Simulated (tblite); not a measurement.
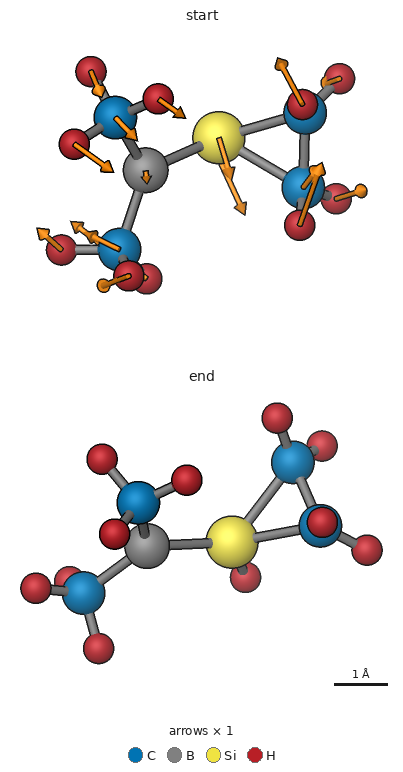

The structure of C₄H₁₁BSi before (top) and after (bottom) a relaxation, at one scale. The orange arrows give the displacements, at their true length.

A ball-and-stick model, seen at a tilt.

Theory: GFN2-xTB geometry optimisation, gas phase (tblite 0.8.0). 

Question: What changed between the two?

Answer: An H atom moves most after the best rigid fit: 1.95 Å. Largest moves by element: H 1.95 Å, Si 0.88 Å, C 0.87 Å, B 0.28 Å. Near-neighbour distances that change, for instance: C–H 1.115 → 1.080 Å, C–C 1.477 → 1.504 Å, B–Si 1.947 → 1.921 Å, C–Si 1.890 → 1.911 Å. Among the angles between lasting bonds that change: C–Si–H 122.3° → 108.3°, B–Si–C 108.3° → 120.0°, H–C–H 120.9° → 112.0°. Among other motions, torsion angles change about B–C by about 55°, B–C by about 45°. After 138 geometry steps the energy has fallen by 0.661 eV. The run took 3.2 s on 1 thread of Intel(R) Xeon(R) Processor @ 2.50GHz, on a shared host.
